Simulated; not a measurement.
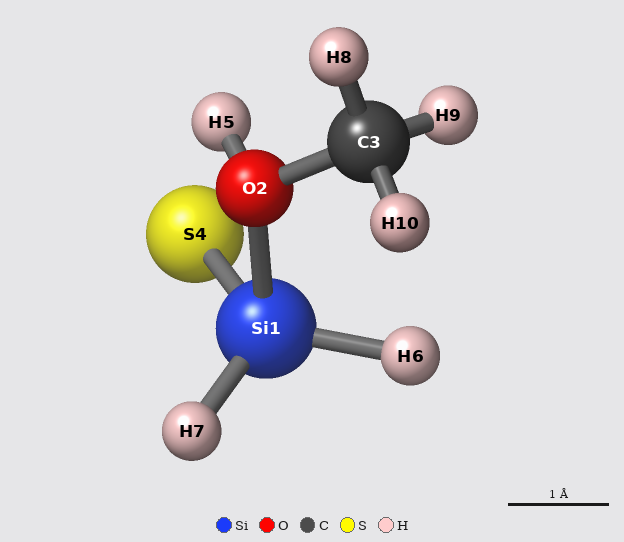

The computed structure is the end point of a PBE0-D4/def2-TZVP optimisation.

### Describe the coordination of atom 2.

O2 has 3 neighbours (Si1 at 1.91, C3 at 1.44, H5 at 0.98 Å); the arrangement is trigonal pyramidal.

### What is the geometry at Si1?

Si1 has 4 neighbours (O2 at 1.91, S4 at 1.98, H6 at 1.49, H7 at 1.49 Å); the arrangement is tetrahedral.

### How are the neighbours of atom 3 arranged?

C3 has 4 neighbours (O2 at 1.44, H8 at 1.09, H9 at 1.09, H10 at 1.09 Å); the arrangement is tetrahedral.

### What is the dihedral angle S4–Si1–O2–C3?

123° in size, that is anticlinal.

Cost: the PBE0-D4/def2-TZVP run behind this (10 atoms in its input) took 37 s of wall time on 4 threads (processor not recorded). The program was a development build.
